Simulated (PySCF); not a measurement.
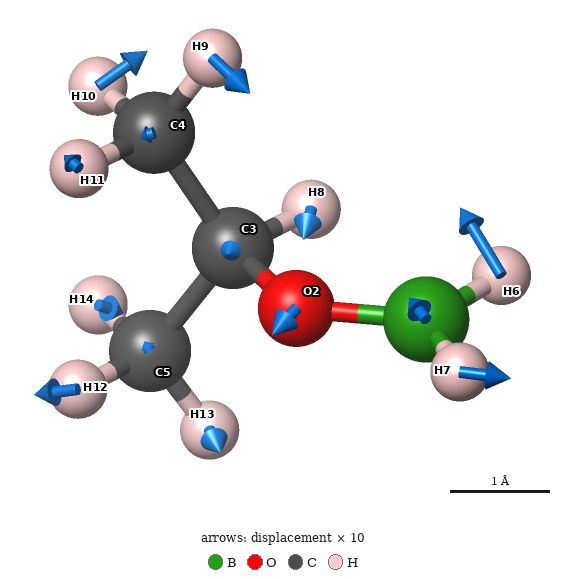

This is a relaxation of C$_{3}$H$_{9}$BO. The starting structure is drawn; blue arrows show the displacements, 10 times their true length. The two geometries are superimposed by the best rigid fit.

Style: ball-and-stick. Shown at a tilt.

The start comes from GFN2-xTB. Its atoms were then displaced at random by about 0.01 Å.

Computed with PBE0-D3(BJ)/def2-SVP geometry optimisation, gas phase (PySCF 2.14.0, density-fitted response routines). 

> Atoms of which element are displaced furthest, and by how much?

Hydrogen: up to 0.089 Å, against 0.041 Å for oxygen.

> What did the optimiser do to the structure, and how much energy did it gain?

The energy falls by 0.111 eV in 8 geometry steps. An H atom moves most after the best rigid fit: 0.089 Å. Largest moves by element: H 0.089 Å, O 0.041 Å, B 0.037 Å, C 0.023 Å. Some distances before and after: B–H 1.147 → 1.209 Å, C–H 1.075 → 1.100 Å, C–H 1.120 → 1.106 Å, B–H 1.204 → 1.216 Å. Bond angles that change, for instance: C–C–H 114.2° → 110.8°, B–O–C 126.6° → 123.2°, H–C–H 105.7° → 108.5°.

Time and hardware: the PBE0-D3(BJ)/def2-SVP geometry optimisation behind this (14 atoms in its input) took 57 s (wall time) on one thread of Arm Neoverse N1, with a peak memory of 0.48 GiB. The host was shared, so the time is rough.
